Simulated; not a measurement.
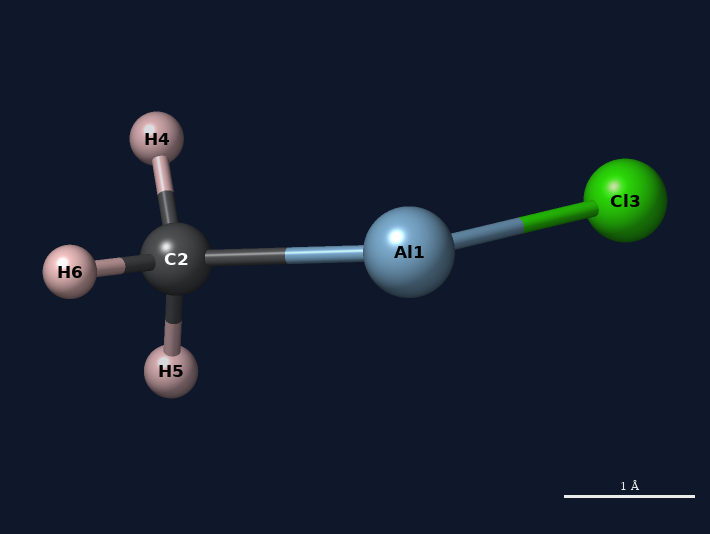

Charge 0, doublet. The computed structure is the end point of a PBE-D4/def2-SVP optimisation. No frequency run is at hand to confirm it as a minimum.

Estimate the angles C2–Al1–Cl3, Al1–C2–H4, Al1–C2–H5, Al1–C2–H6, H4–C2–H5, H4–C2–H6, H5–C2–H6.

| angle | degrees |
| --- | --- |
| C2–Al1–Cl3 | 116.7 |
| Al1–C2–H4 | 109.2 |
| Al1–C2–H5 | 108.8 |
| Al1–C2–H6 | 112.8 |
| H4–C2–H5 | 107.9 |
| H4–C2–H6 | 109.2 |
| H5–C2–H6 | 108.8 |

Time and hardware: the run behind this (6 atoms in its input) took 40 s of wall time on 2 threads of Arm Neoverse V2. The host was shared, and the program was a development build.
